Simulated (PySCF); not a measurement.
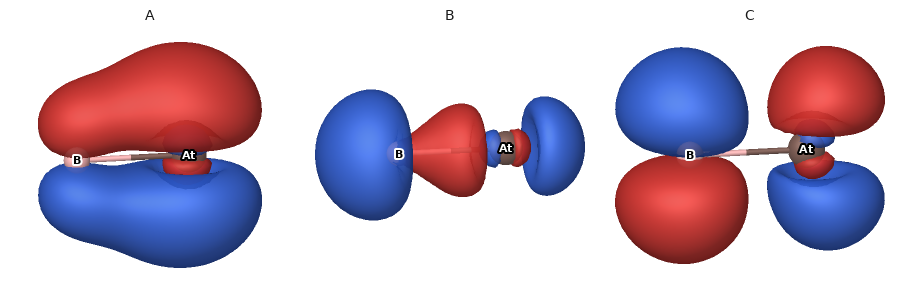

BAt (charge +1, doublet). Three frontier α-spin orbitals, each drawn at the value that holds 80 % of its norm (blue and red are the two phases), in no order; of a degenerate pair one member is drawn.

Core potentials replace the inner electrons of At.

Method: PBE0/def2-SVPD, non-relativistic Hamiltonian with scalar-relativistic core potentials where named, at a bond length of 2.063 Å (PySCF 2.14.0).

Q: Label each orbital by symmetry, say whether it is occupied, and order them by energy.

A: Orbital B: σ, occupied in this spin, −15.32 eV; mainly on B (75 %).
Orbital A: π, occupied in this spin, −14.96 eV; mainly on At (80 %).
Orbital C: π, empty in this spin, −9.37 eV; antibonding, with a node between the atoms.
